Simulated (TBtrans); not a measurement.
# Benzenediamine-14 between adatoms on two Au(111) faces, 3 x 3 cell: one junction, two ways to compute it

The conductance of benzenediamine-14 between adatoms on two Au(111) faces, 3 x 3 cell, counted for one cell of the surface net, at zero bias, for electrons of each energy, on one geometry (PBE, SIESTA), by DZP basis; SZP basis. SZ, SZP and DZP are atomic-orbital bases of growing size. The atoms stand where they were built, without relaxation. Spin–orbit coupling is left out. Both spins are treated alike.

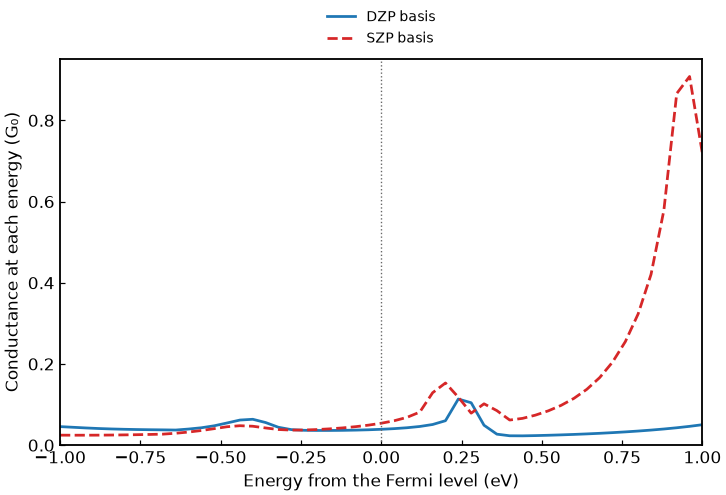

| run | conductance at the Fermi level (G₀ = 2e²/h) |
| --- | --- |
| DZP basis | 0.0390 |
| SZP basis | 0.0539 |

At the Fermi level the largest conductance, 0.0539 G₀ (SZP basis), is 1.4 times the smallest, 0.0390 G₀ (DZP basis). The largest difference from the first one anywhere in the window is 0.86 G₀. Peaks and dips narrower than the step between energies can be missed or misdrawn.

Measured cost of this study's runs, whether or not they are used above (TBtrans, transmission, PBE, H4Au37C3N, 90 atoms, k-mesh 4×4×2, transverse mesh 4×4), all on 4 MPI ranks of Arm Neoverse V1, shared host:

| basis | wall time |
| --- | --- |
| DZP | 32 min |
| SZP | 11 min |

Each time is that of one step. Some steps read the files of earlier runs, which need not all be listed here.
